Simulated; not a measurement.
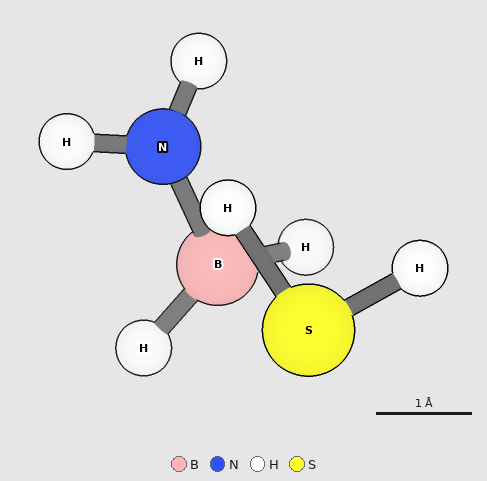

*The starting structure (ball-and-stick view, seen at a tilt).*

Bond lengths as drawn: B–H 1.19 Å, B–N 1.53 Å, H–N 1.02 Å and H–S 1.35 to 1.54 Å.

# Run report: BNH6S, molecular dynamics (part 1 of 3)

BNH6S, computed with RKS B3LYP-D4/6-31G*.

It belongs to a series of runs on one base structure; here: dynamics from the highest image of the converged band.

**Input file**
```yaml
crystal:
  periodic: [false, false, false]
  atoms:
    - { symbol: B, position_ang: [-0.043951, 0.116229, 0.289615] }
    - { symbol: "N", position_ang: [-0.017709, 0.084689, 1.823372] }
    - { symbol: H, position_ang: [-0.814467, -0.343209, 2.285954] }
    - { symbol: H, position_ang: [0.845065, -0.233097, 2.255322] }
    - { symbol: H, position_ang: [1.009134, -0.042207, -0.250874] }
    - { symbol: H, position_ang: [-1.052533, -0.253028, -0.23358] }
    - { symbol: S, position_ang: [-0.228691, 2.374916, 0.301443] }
    - { symbol: H, position_ang: [-1.577719, 2.43206, 0.344402] }
    - { symbol: H, position_ang: [-0.118327, 1.53785, 1.595146] }
basis:
  gaussian: { orbitals: "6-31G*" }
hamiltonian:
  xc: b3lyp
  dispersion: d4
md:
  timestep: 0.5
  n_steps: 200
  ensemble: nve
  temperature: 300.0
  initial_velocities: maxwell_boltzmann
  seed: 9957
```

Run as:
```bash
dft run input.yaml --threads 1 --pin off --max-ram 2048MiB --backend cpu --events-out ev --progress --plain --runs-dir out
```

**What the program printed**
```
Engine: dft, aarch64-unknown-linux-gnu
Functional definition: B3LYP
  parameter a0 = 0.2
  parameter ax = 0.72
  parameter ac = 0.81
  exchange = (1 - a0 - ax)*slater_x + ax*b88_x + a0*exact_x
  correlation = (1 - ac)*vwn_rpa_c + ac*lyp_c
705 factors; integrals over basis functions are off by at most 7.1e-4 eV
mean field evaluation 1: about -13094.6268 eV, gradient 4.7e1 eV
mean field evaluation 2: about -13088.5692 eV, gradient 6.9e1 eV
mean field evaluation 4: about -13099.2134 eV, gradient 2.4e0 eV
mean field evaluation 8: about -13099.2433 eV, gradient 1.5e-1 eV
mean field evaluation 16: about -13099.2434 eV, gradient 5.3e-5 eV
mean field -13099.24340984 eV, -481.3883163255 hartree, gradient 5.3e-5 eV, S^2 0.000000; 0 other end points of the search recorded, 0 dependent functions left out
the calculation of the forces begins
reference -13099.24363234 eV, -481.3883245023 hartree; 17, 17 occupied and 44, 44 virtual orbitals, 705 factors
md step     0: t =     0.00 fs  T =   300.0 K  F+E_penalty+E_count = -13099.47399335 eV  E_kin = 0.271446 eV  conserved = -13099.20254735 eV  (25 SCF iters)
these checks for a lower state are left out or cut short: starts, cluster_reference, orbital_swaps, neighbouring_geometries, increment
705 factors; integrals over basis functions are off by at most 7.2e-4 eV
mean field -13099.24023915 eV, -481.3881998047 hartree, gradient 7.3e-6 eV, S^2 0.000000; 0 other end points of the search recorded, 0 dependent functions left out
the calculation of the forces begins
reference -13099.24046146 eV, -481.3882079747 hartree; 17, 17 occupied and 44, 44 virtual orbitals, 705 factors
md step     1: t =     0.50 fs  T =   296.5 K  F+E_penalty+E_count = -13099.47070359 eV  E_kin = 0.268242 eV  conserved = -13099.20246163 eV  (28 SCF iters, 3 dispersion substeps)
[... from here on the SCF iterations and repeated set-up lines of each step are left out, up to the last step ...]
md step     2: t =     1.00 fs  T =   286.8 K  F+E_penalty+E_count = -13099.46178477 eV  E_kin = 0.259511 eV  conserved = -13099.20227367 eV  (28 SCF iters, 3 dispersion substeps)
md step     3: t =     1.50 fs  T =   274.2 K  F+E_penalty+E_count = -13099.45012741 eV  E_kin = 0.248075 eV  conserved = -13099.20205263 eV  (28 SCF iters, 3 dispersion substeps)
md step     4: t =     2.00 fs  T =   262.3 K  F+E_penalty+E_count = -13099.43918165 eV  E_kin = 0.237318 eV  conserved = -13099.20186372 eV  (29 SCF iters, 3 dispersion substeps)
md step     5: t =     2.50 fs  T =   254.4 K  F+E_penalty+E_count = -13099.43191893 eV  E_kin = 0.230167 eV  conserved = -13099.20175236 eV  (28 SCF iters, 3 dispersion substeps)
md step     6: t =     3.00 fs  T =   252.4 K  F+E_penalty+E_count = -13099.43009100 eV  E_kin = 0.228352 eV  conserved = -13099.20173867 eV  (28 SCF iters, 3 dispersion substeps)
md step     7: t =     3.50 fs  T =   256.5 K  F+E_penalty+E_count = -13099.43390807 eV  E_kin = 0.232095 eV  conserved = -13099.20181299 eV  (28 SCF iters, 3 dispersion substeps)
md step     8: t =     4.00 fs  T =   265.5 K  F+E_penalty+E_count = -13099.44220196 eV  E_kin = 0.240266 eV  conserved = -13099.20193552 eV  (28 SCF iters, 3 dispersion substeps)
md step     9: t =     4.50 fs  T =   277.5 K  F+E_penalty+E_count = -13099.45308204 eV  E_kin = 0.251043 eV  conserved = -13099.20203879 eV  (27 SCF iters, 3 dispersion substeps)
md step    10: t =     5.00 fs  T =   290.6 K  F+E_penalty+E_count = -13099.46500318 eV  E_kin = 0.262957 eV  conserved = -13099.20204628 eV  (28 SCF iters, 3 dispersion substeps)
md step    11: t =     5.50 fs  T =   305.1 K  F+E_penalty+E_count = -13099.47796356 eV  E_kin = 0.276062 eV  conserved = -13099.20190177 eV  (28 SCF iters, 3 dispersion substeps)
md step    12: t =     6.00 fs  T =   323.5 K  F+E_penalty+E_count = -13099.49434544 eV  E_kin = 0.292736 eV  conserved = -13099.20160910 eV  (28 SCF iters, 3 dispersion substeps)
md step    13: t =     6.50 fs  T =   351.0 K  F+E_penalty+E_count = -13099.51882417 eV  E_kin = 0.317572 eV  conserved = -13099.20125183 eV  (27 SCF iters, 3 dispersion substeps)
md step    14: t =     7.00 fs  T =   393.6 K  F+E_penalty+E_count = -13099.55708626 eV  E_kin = 0.356116 eV  conserved = -13099.20097052 eV  (29 SCF iters, 3 dispersion substeps)
md step    15: t =     7.50 fs  T =   456.3 K  F+E_penalty+E_count = -13099.61374637 eV  E_kin = 0.412842 eV  conserved = -13099.20090450 eV  (29 SCF iters, 3 dispersion substeps)
md step    16: t =     8.00 fs  T =   540.6 K  F+E_penalty+E_count = -13099.69032056 eV  E_kin = 0.489159 eV  conserved = -13099.20116110 eV  (29 SCF iters, 3 dispersion substeps)
md step    17: t =     8.50 fs  T =   643.1 K  F+E_penalty+E_count = -13099.78373593 eV  E_kin = 0.581884 eV  conserved = -13099.20185168 eV  (26 SCF iters, 3 dispersion substeps)
md step    18: t =     9.00 fs  T =   753.5 K  F+E_penalty+E_count = -13099.88493825 eV  E_kin = 0.681802 eV  conserved = -13099.20313606 eV  (28 SCF iters, 3 dispersion substeps)
md step    19: t =     9.50 fs  T =   853.2 K  F+E_penalty+E_count = -13099.97711548 eV  E_kin = 0.772009 eV  conserved = -13099.20510698 eV  (28 SCF iters, 3 dispersion substeps)
md step    20: t =    10.00 fs  T =   915.2 K  F+E_penalty+E_count = -13100.03545005 eV  E_kin = 0.828124 eV  conserved = -13099.20732565 eV  (28 SCF iters, 3 dispersion substeps)
md step    21: t =    10.50 fs  T =   913.7 K  F+E_penalty+E_count = -13100.03496397 eV  E_kin = 0.826759 eV  conserved = -13099.20820485 eV  (28 SCF iters, 3 dispersion substeps)
md step    22: t =    11.00 fs  T =   849.1 K  F+E_penalty+E_count = -13099.97379059 eV  E_kin = 0.768281 eV  conserved = -13099.20550998 eV  (27 SCF iters, 3 dispersion substeps)
md step    23: t =    11.50 fs  T =   775.2 K  F+E_penalty+E_count = -13099.90114215 eV  E_kin = 0.701410 eV  conserved = -13099.19973259 eV  (27 SCF iters, 3 dispersion substeps)
md step    24: t =    12.00 fs  T =   781.1 K  F+E_penalty+E_count = -13099.90340576 eV  E_kin = 0.706761 eV  conserved = -13099.19664488 eV  (28 SCF iters, 3 dispersion substeps)
md step    25: t =    12.50 fs  T =   909.4 K  F+E_penalty+E_count = -13100.02347704 eV  E_kin = 0.822878 eV  conserved = -13099.20059876 eV  (28 SCF iters, 3 dispersion substeps)
md step    26: t =    13.00 fs  T =  1102.5 K  F+E_penalty+E_count = -13100.20486141 eV  E_kin = 0.997551 eV  conserved = -13099.20730998 eV  (28 SCF iters, 3 dispersion substeps)
md step    27: t =    13.50 fs  T =  1257.2 K  F+E_penalty+E_count = -13100.34821127 eV  E_kin = 1.137537 eV  conserved = -13099.21067454 eV  (28 SCF iters, 3 dispersion substeps)
md step    28: t =    14.00 fs  T =  1311.6 K  F+E_penalty+E_count = -13100.39663332 eV  E_kin = 1.186718 eV  conserved = -13099.20991562 eV  (28 SCF iters, 3 dispersion substeps)
md step    29: t =    14.50 fs  T =  1266.5 K  F+E_penalty+E_count = -13100.35324288 eV  E_kin = 1.145954 eV  conserved = -13099.20728878 eV  (28 SCF iters, 3 dispersion substeps)
md step    30: t =    15.00 fs  T =  1158.1 K  F+E_penalty+E_count = -13100.25245449 eV  E_kin = 1.047859 eV  conserved = -13099.20459518 eV  (28 SCF iters, 3 dispersion substeps)
md step    31: t =    15.50 fs  T =  1028.4 K  F+E_penalty+E_count = -13100.13306611 eV  E_kin = 0.930532 eV  conserved = -13099.20253441 eV  (28 SCF iters, 3 dispersion substeps)
md step    32: t =    16.00 fs  T =   911.8 K  F+E_penalty+E_count = -13100.02619900 eV  E_kin = 0.824988 eV  conserved = -13099.20121129 eV  (28 SCF iters, 3 dispersion substeps)
md step    33: t =    16.50 fs  T =   831.0 K  F+E_penalty+E_count = -13099.95247510 eV  E_kin = 0.751939 eV  conserved = -13099.20053563 eV  (28 SCF iters, 3 dispersion substeps)
md step    34: t =    17.00 fs  T =   798.4 K  F+E_penalty+E_count = -13099.92274377 eV  E_kin = 0.722385 eV  conserved = -13099.20035832 eV  (28 SCF iters, 3 dispersion substeps)
md step    35: t =    17.50 fs  T =   817.4 K  F+E_penalty+E_count = -13099.94008514 eV  E_kin = 0.739563 eV  conserved = -13099.20052200 eV  (28 SCF iters, 3 dispersion substeps)
md step    36: t =    18.00 fs  T =   885.5 K  F+E_penalty+E_count = -13100.00210928 eV  E_kin = 0.801176 eV  conserved = -13099.20093288 eV  (25 SCF iters, 3 dispersion substeps)
md step    37: t =    18.50 fs  T =   995.5 K  F+E_penalty+E_count = -13100.10236647 eV  E_kin = 0.900726 eV  conserved = -13099.20163997 eV  (28 SCF iters, 3 dispersion substeps)
md step    38: t =    19.00 fs  T =  1134.9 K  F+E_penalty+E_count = -13100.22970943 eV  E_kin = 1.026842 eV  conserved = -13099.20286754 eV  (28 SCF iters, 3 dispersion substeps)
md step    39: t =    19.50 fs  T =  1282.4 K  F+E_penalty+E_count = -13100.36525924 eV  E_kin = 1.160304 eV  conserved = -13099.20495495 eV  (28 SCF iters, 3 dispersion substeps)
md step    40: t =    20.00 fs  T =  1403.7 K  F+E_penalty+E_count = -13100.47818569 eV  E_kin = 1.270095 eV  conserved = -13099.20809111 eV  (26 SCF iters, 3 dispersion substeps)
md step    41: t =    20.50 fs  T =  1451.3 K  F+E_penalty+E_count = -13100.52478752 eV  E_kin = 1.313170 eV  conserved = -13099.21161769 eV  (27 SCF iters, 3 dispersion substeps)
md step    42: t =    21.00 fs  T =  1379.6 K  F+E_penalty+E_count = -13100.46132457 eV  E_kin = 1.248320 eV  conserved = -13099.21300423 eV  (24 SCF iters, 3 dispersion substeps)
md step    43: t =    21.50 fs  T =  1187.8 K  F+E_penalty+E_count = -13100.28316802 eV  E_kin = 1.074754 eV  conserved = -13099.20841405 eV  (24 SCF iters, 3 dispersion substeps)
md step    44: t =    22.00 fs  T =   968.0 K  F+E_penalty+E_count = -13100.07443465 eV  E_kin = 0.875863 eV  conserved = -13099.19857123 eV  (24 SCF iters, 3 dispersion substeps)
md step    45: t =    22.50 fs  T =   873.7 K  F+E_penalty+E_count = -13099.98422002 eV  E_kin = 0.790497 eV  conserved = -13099.19372275 eV  (25 SCF iters, 3 dispersion substeps)
md step    46: t =    23.00 fs  T =   973.8 K  F+E_penalty+E_count = -13100.08161556 eV  E_kin = 0.881113 eV  conserved = -13099.20050212 eV  (25 SCF iters, 3 dispersion substeps)
md step    47: t =    23.50 fs  T =  1170.4 K  F+E_penalty+E_count = -13100.26914809 eV  E_kin = 1.059040 eV  conserved = -13099.21010853 eV  (24 SCF iters, 3 dispersion substeps)
md step    48: t =    24.00 fs  T =  1309.8 K  F+E_penalty+E_count = -13100.39859449 eV  E_kin = 1.185116 eV  conserved = -13099.21347841 eV  (25 SCF iters, 3 dispersion substeps)
md step    49: t =    24.50 fs  T =  1317.5 K  F+E_penalty+E_count = -13100.40325951 eV  E_kin = 1.192080 eV  conserved = -13099.21117980 eV  (25 SCF iters, 3 dispersion substeps)
md step    50: t =    25.00 fs  T =  1211.3 K  F+E_penalty+E_count = -13100.30316478 eV  E_kin = 1.096043 eV  conserved = -13099.20712134 eV  (25 SCF iters, 3 dispersion substeps)
md step    51: t =    25.50 fs  T =  1048.2 K  F+E_penalty+E_count = -13100.15214342 eV  E_kin = 0.948460 eV  conserved = -13099.20368306 eV  (24 SCF iters, 3 dispersion substeps)
md step    52: t =    26.00 fs  T =   882.4 K  F+E_penalty+E_count = -13099.99997075 eV  E_kin = 0.798418 eV  conserved = -13099.20155298 eV  (25 SCF iters, 3 dispersion substeps)
md step    53: t =    26.50 fs  T =   749.8 K  F+E_penalty+E_count = -13099.87905173 eV  E_kin = 0.678466 eV  conserved = -13099.20058602 eV  (24 SCF iters, 3 dispersion substeps)
md step    54: t =    27.00 fs  T =   668.0 K  F+E_penalty+E_count = -13099.80480896 eV  E_kin = 0.604444 eV  conserved = -13099.20036498 eV  (24 SCF iters, 3 dispersion substeps)
md step    55: t =    27.50 fs  T =   641.7 K  F+E_penalty+E_count = -13099.78113591 eV  E_kin = 0.580623 eV  conserved = -13099.20051325 eV  (25 SCF iters, 3 dispersion substeps)
md step    56: t =    28.00 fs  T =   668.6 K  F+E_penalty+E_count = -13099.80580103 eV  E_kin = 0.604931 eV  conserved = -13099.20086981 eV  (26 SCF iters, 3 dispersion substeps)
md step    57: t =    28.50 fs  T =   742.0 K  F+E_penalty+E_count = -13099.87291604 eV  E_kin = 0.671378 eV  conserved = -13099.20153780 eV  (24 SCF iters, 3 dispersion substeps)
md step    58: t =    29.00 fs  T =   849.6 K  F+E_penalty+E_count = -13099.97161033 eV  E_kin = 0.768778 eV  conserved = -13099.20283185 eV  (24 SCF iters, 3 dispersion substeps)
md step    59: t =    29.50 fs  T =   968.9 K  F+E_penalty+E_count = -13100.08178561 eV  E_kin = 0.876659 eV  conserved = -13099.20512697 eV  (24 SCF iters, 3 dispersion substeps)
md step    60: t =    30.00 fs  T =  1062.2 K  F+E_penalty+E_count = -13100.16959694 eV  E_kin = 0.961122 eV  conserved = -13099.20847541 eV  (24 SCF iters, 3 dispersion substeps)
md step    61: t =    30.50 fs  T =  1079.9 K  F+E_penalty+E_count = -13100.18890876 eV  E_kin = 0.977123 eV  conserved = -13099.21178594 eV  (24 SCF iters, 3 dispersion substeps)
md step    62: t =    31.00 fs  T =   982.1 K  F+E_penalty+E_count = -13100.10058437 eV  E_kin = 0.888599 eV  conserved = -13099.21198509 eV  (24 SCF iters, 3 dispersion substeps)
md step    63: t =    31.50 fs  T =   786.9 K  F+E_penalty+E_count = -13099.91784502 eV  E_kin = 0.711983 eV  conserved = -13099.20586243 eV  (25 SCF iters, 3 dispersion substeps)
md step    64: t =    32.00 fs  T =   604.4 K  F+E_penalty+E_count = -13099.74379815 eV  E_kin = 0.546912 eV  conserved = -13099.19688604 eV  (24 SCF iters, 3 dispersion substeps)
md step    65: t =    32.50 fs  T =   569.3 K  F+E_penalty+E_count = -13099.71090999 eV  E_kin = 0.515109 eV  conserved = -13099.19580056 eV  (25 SCF iters, 3 dispersion substeps)
md step    66: t =    33.00 fs  T =   696.5 K  F+E_penalty+E_count = -13099.83452911 eV  E_kin = 0.630230 eV  conserved = -13099.20429935 eV  (24 SCF iters, 3 dispersion substeps)
md step    67: t =    33.50 fs  T =   861.6 K  F+E_penalty+E_count = -13099.99133613 eV  E_kin = 0.779623 eV  conserved = -13099.21171279 eV  (25 SCF iters, 3 dispersion substeps)
md step    68: t =    34.00 fs  T =   939.6 K  F+E_penalty+E_count = -13100.06242292 eV  E_kin = 0.850208 eV  conserved = -13099.21221514 eV  (24 SCF iters, 3 dispersion substeps)
md step    69: t =    34.50 fs  T =   901.7 K  F+E_penalty+E_count = -13100.02436472 eV  E_kin = 0.815864 eV  conserved = -13099.20850055 eV  (25 SCF iters, 3 dispersion substeps)
md step    70: t =    35.00 fs  T =   791.9 K  F+E_penalty+E_count = -13099.92107586 eV  E_kin = 0.716533 eV  conserved = -13099.20454318 eV  (25 SCF iters, 3 dispersion substeps)
md step    71: t =    35.50 fs  T =   668.4 K  F+E_penalty+E_count = -13099.80690243 eV  E_kin = 0.604756 eV  conserved = -13099.20214604 eV  (24 SCF iters, 3 dispersion substeps)
md step    72: t =    36.00 fs  T =   569.8 K  F+E_penalty+E_count = -13099.71686718 eV  E_kin = 0.515597 eV  conserved = -13099.20127016 eV  (24 SCF iters, 3 dispersion substeps)
md step    73: t =    36.50 fs  T =   512.1 K  F+E_penalty+E_count = -13099.66450046 eV  E_kin = 0.463338 eV  conserved = -13099.20116233 eV  (24 SCF iters, 3 dispersion substeps)
md step    74: t =    37.00 fs  T =   497.8 K  F+E_penalty+E_count = -13099.65164758 eV  E_kin = 0.450448 eV  conserved = -13099.20119919 eV  (24 SCF iters, 3 dispersion substeps)
md step    75: t =    37.50 fs  T =   526.4 K  F+E_penalty+E_count = -13099.67747614 eV  E_kin = 0.476291 eV  conserved = -13099.20118492 eV  (28 SCF iters, 3 dispersion substeps)
md step    76: t =    38.00 fs  T =   597.2 K  F+E_penalty+E_count = -13099.74160655 eV  E_kin = 0.540338 eV  conserved = -13099.20126883 eV  (28 SCF iters, 3 dispersion substeps)
md step    77: t =    38.50 fs  T =   707.6 K  F+E_penalty+E_count = -13099.84207263 eV  E_kin = 0.640296 eV  conserved = -13099.20177699 eV  (25 SCF iters, 3 dispersion substeps)
md step    78: t =    39.00 fs  T =   848.2 K  F+E_penalty+E_count = -13099.97058378 eV  E_kin = 0.767502 eV  conserved = -13099.20308192 eV  (27 SCF iters, 3 dispersion substeps)
md step    79: t =    39.50 fs  T =   996.8 K  F+E_penalty+E_count = -13100.10733031 eV  E_kin = 0.901888 eV  conserved = -13099.20544194 eV  (28 SCF iters, 3 dispersion substeps)
md step    80: t =    40.00 fs  T =  1115.8 K  F+E_penalty+E_count = -13100.21824084 eV  E_kin = 1.009638 eV  conserved = -13099.20860267 eV  (28 SCF iters, 3 dispersion substeps)
md step    81: t =    40.50 fs  T =  1160.3 K  F+E_penalty+E_count = -13100.26092994 eV  E_kin = 1.049852 eV  conserved = -13099.21107793 eV  (28 SCF iters, 3 dispersion substeps)
md step    82: t =    41.00 fs  T =  1104.1 K  F+E_penalty+E_count = -13100.20894402 eV  E_kin = 0.999013 eV  conserved = -13099.20993139 eV  (28 SCF iters, 3 dispersion substeps)
md step    83: t =    41.50 fs  T =   982.8 K  F+E_penalty+E_count = -13100.09289247 eV  E_kin = 0.889249 eV  conserved = -13099.20364326 eV  (28 SCF iters, 3 dispersion substeps)
md step    84: t =    42.00 fs  T =   901.7 K  F+E_penalty+E_count = -13100.01330132 eV  E_kin = 0.815885 eV  conserved = -13099.19741611 eV  (24 SCF iters, 3 dispersion substeps)
md step    85: t =    42.50 fs  T =   952.2 K  F+E_penalty+E_count = -13100.06080846 eV  E_kin = 0.861531 eV  conserved = -13099.19927754 eV  (28 SCF iters, 3 dispersion substeps)
md step    86: t =    43.00 fs  T =  1107.1 K  F+E_penalty+E_count = -13100.20879410 eV  E_kin = 1.001735 eV  conserved = -13099.20705910 eV  (24 SCF iters, 3 dispersion substeps)
```

The B3LYP-D4/6-31G* dynamics run behind this (9 atoms in its input) needed 7.4 min of wall time on one thread of Arm Neoverse V1, with a peak memory of 0.11 GiB. The host was shared, so the time is rough. The program was a development build.
